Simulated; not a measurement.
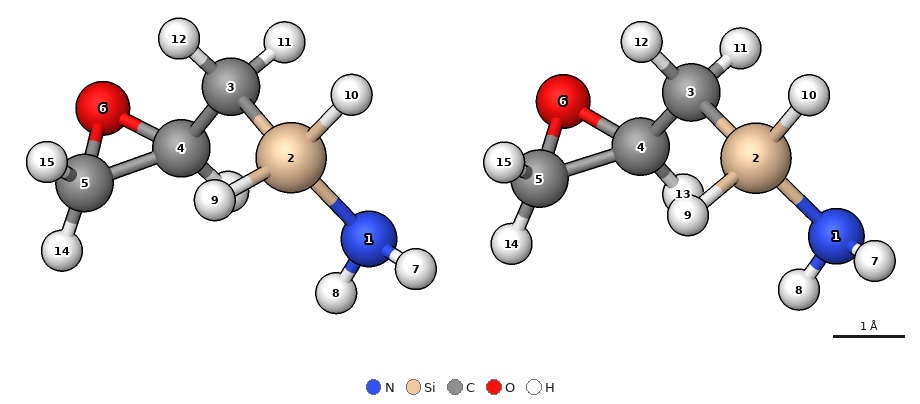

Two geometries of C₃H₉NOSi, drawn at one scale. One is the start of a relaxation, the other its converged end. Style: ball-and-stick. Shown at a tilt.

Level of theory: RKS PBE-D4/cc-pVDZ. (no spin polarisation; force threshold 0.015 eV/Å; at most 40 steps)

**Which of the two is the end point?**

The left one is the relaxed one. The run was meant to prepare an end point of a later path (torsion) calculation, from a guessed geometry; whether the relaxed structure still is that end point isn't judged here. The atom that moves furthest after the best rigid fit is H9 (0.31 Å). Largest moves by element: H 0.31 Å, N 0.15 Å, O 0.11 Å, Si 0.10 Å, C 0.10 Å. Some distances before and after: C3–C4 1.400 → 1.510 Å, N1–Si2 1.700 → 1.774 Å, N1–H7 0.965 → 1.028 Å, C4–H13 1.160 → 1.108 Å. Bond angles that change, for instance: N1–Si2–H9 105.8° → 115.8°, Si2–N1–H8 106.3° → 114.4°, N1–Si2–C3 113.8° → 108.4°. Over 9 geometry steps the energy falls by 0.657 eV. Largest force component: 5.5 eV/Å at the start, 0.012 eV/Å at the end.

Cost: the PBE-D4/cc-pVDZ relaxation behind this (15 atoms in its input) took 38 s of wall time on 2 threads of Arm Neoverse V1, with a peak memory of 0.19 GiB. Launch command: `dft run input.yaml --threads 2 --pin off --max-ram 3072MiB --backend cpu --events-out ev --progress --plain --runs-dir out`. The host was shared, and the program was a development build.
